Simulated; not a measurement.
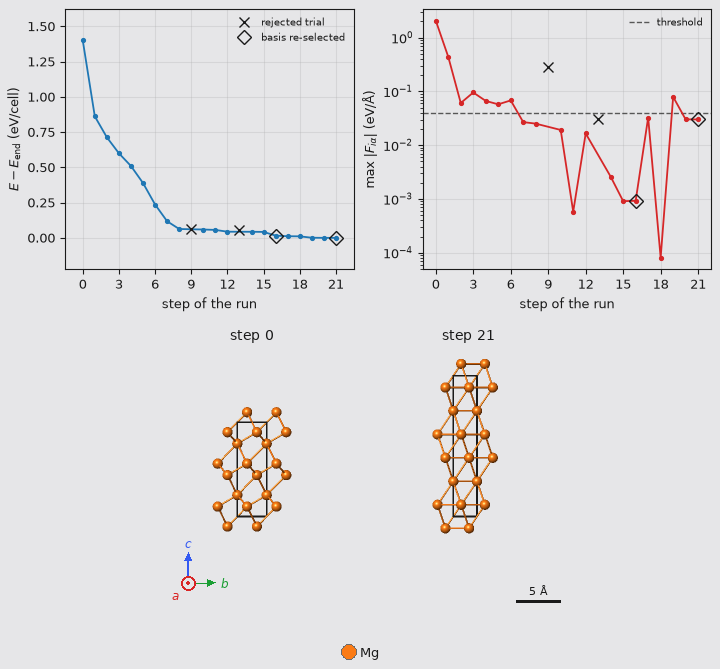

First and last geometry of a relaxation of solid Mg (built on the grey arsenic (A7)_166 type) (coarse preliminary run), with the history of the run. The picture is a ball-and-stick view of the conventional cell (3 times the calculation's cell), seen along the a axis. Lengths and directions refer to the drawn axes.

Case: grey arsenic (A7) type (R-3m, No. 166).

Theory: DFT r2SCAN, scalar-relativistic, plane waves, PAW.

Input
```yaml
crystal:
  lattice:
    - [1.9389347649, 1.1194445085, 3.5955220567]
    - [-1.9389347649, 1.1194445085, 3.5955220567]
    - [0.0, -2.2388890169, 3.5955220567]
  atoms:
    - { symbol: Mg, position: [0.22754, 0.22754, 0.22754] }
    - { symbol: Mg, position: [0.77246, 0.77246, 0.77246] }
basis:
  ecutwfc: 500
kpoints:
  mp_grid: { grid: [6, 6, 6] }
hamiltonian:
  xc: r2scan
scf:
  occupations: { method: gaussian, width: 0.1 }
  lower_state_search: "off"
output:
  forces: true
  stress: true
  eigenvalues: true
relax:
  adjacent_minimum: "off"
  f_tol: 0.04
  max_steps: 70
  cell: { stress_tol: 0.4 }
```

Q: Read the history and describe the run.

A: It converged. The largest moves relative to the cell, 0.36 Å, are those of Mg1 and Mg2. Mg1 goes along +c. Cell: a = b 3.878 → 3.128 Å (−19.3 %), c 10.787 → 16.110 Å (+49.4 %). Volume −2.8 %. Among the contacts that change: Mg1–Mg1 3.878 → 3.128 Å, Mg1–Mg2 2.596 → 3.228 Å, Mg1–Mg2 (another image) 3.197 → 3.244 Å. Among the angles between lasting bonds that change: Mg2–Mg1–Mg2 96.7° → 58.0°, Mg2–Mg1–Mg2 93.4° → 122.2°, Mg2–Mg1–Mg2 74.7° → 57.7°. The space group stays R-3m (No. 166). After 17 accepted moves (21 points after the start) the energy has fallen by 1.401 eV per cell of the calculation. The largest force component goes from 2.1 to 0.03 eV/Å. The pressure goes from 7.13 to −0.14 GPa. The line search rejected the trial steps at points 9, 13 of the run. At 2 points the geometry stayed and the basis and grid were re-selected for the new cell (energy shift of 26.4 meV per cell of the calculation at most each time).

The r2SCAN cell relaxation behind this (2 atoms in its input) took 77 s of wall time on one thread (processor not recorded). The program was a development build.
